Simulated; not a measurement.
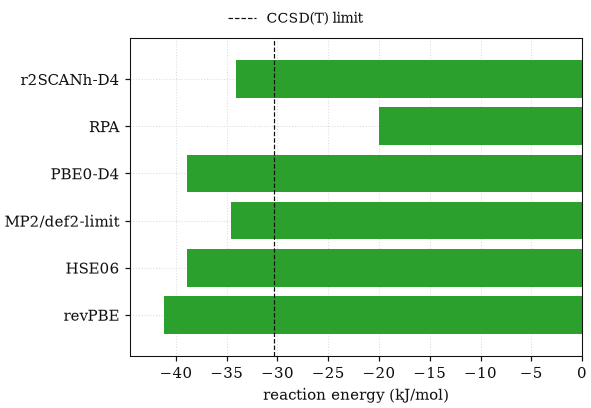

Electronic reaction energy of BPH₂OF₂ (FB(F)OP) + PH₃ (P) → P₂H₄ (PP) + BHOF₂ (OB(F)F) (SMILES in brackets) at several levels (functionals in def2-TZVPP unless a basis is named), isolated molecules at PBE0-D4 triple-zeta geometries, minima by their frequencies, no zero-point or thermal terms. The line is frozen-core CCSD(T) at the basis limit (MP2 extrapolated from triple and quadruple zeta, plus CCSD(T) less MP2 in a smaller set). RPA holds a correlation term that converges slowly with the basis, so part of the distance to the limit is basis error. No dispersion term is added to HSE06 and revPBE.

Q: Which level comes closest to the line (CCSD(T) limit), and which misses most?

A: Closest r2SCANh-D4 (−34.0 kJ/mol), against −30.4 kJ/mol; farthest revPBE (−41.2 kJ/mol).

Q: What range do the values span, the line included?

A: From −41.2 kJ/mol (revPBE) to −20.0 kJ/mol (RPA).

Caveats: one conformer of each flexible molecule.
